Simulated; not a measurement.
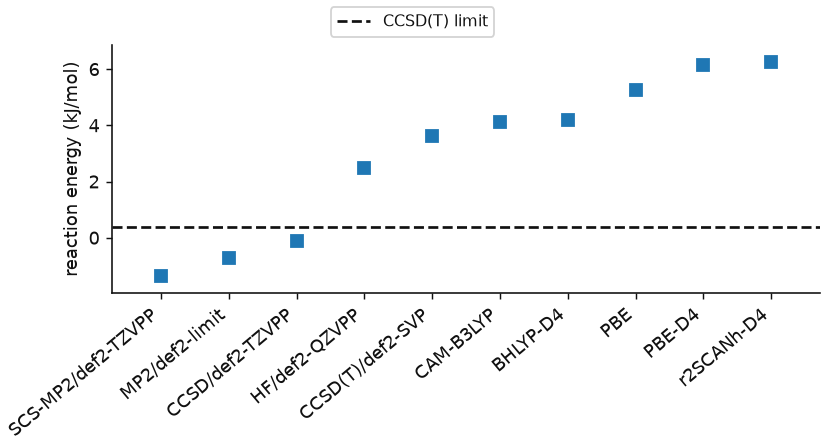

Electronic reaction energy of GeH₃O₂Cl ([OH][GeH]([OH])[Cl]) + CH₆ClNOSi (C[Si](N)(O)Cl) → CH₅ClGeO₂ ([CH3][Ge]([OH])([OH])[Cl]) + SiNH₄OCl (N[SiH](O)Cl) (SMILES in brackets) at several levels (functionals in def2-TZVPP unless a basis is named), isolated molecules at PBE0-D4 triple-zeta geometries, minima by their frequencies, no zero-point or thermal terms. The line is frozen-core CCSD(T) at the basis limit (MP2 extrapolated from triple and quadruple zeta, plus CCSD(T) less MP2 in a smaller set). No dispersion term is added to CAM-B3LYP and PBE. The distance of SCS-MP2/def2-TZVPP, CCSD/def2-TZVPP and CCSD(T)/def2-SVP to the limit includes basis error.

**Which level comes closest to the line (CCSD(T) limit), and which misses most?**

Closest CCSD/def2-TZVPP (−0.1 kJ/mol), against 0.4 kJ/mol; farthest r2SCANh-D4 (6.3 kJ/mol).

**Give the values.**

| level | kJ/mol | less CCSD(T) limit |
| --- | --- | --- |
| SCS-MP2/def2-TZVPP | −1.4 | −1.8 |
| MP2/def2-limit | −0.7 | −1.1 |
| CCSD/def2-TZVPP | −0.1 | −0.5 |
| HF/def2-QZVPP | 2.5 | 2.1 |
| CCSD(T)/def2-SVP | 3.6 | 3.2 |
| CAM-B3LYP | 4.1 | 3.7 |
| BHLYP-D4 | 4.2 | 3.8 |
| PBE | 5.3 | 4.9 |
| PBE-D4 | 6.2 | 5.8 |
| r2SCANh-D4 | 6.3 | 5.9 |
| CCSD(T) limit | 0.4 | 0.0 |

Caveats: no scalar relativity up to krypton; outer-core shells are correlated without core-valence functions, which makes the correlated values less sure.
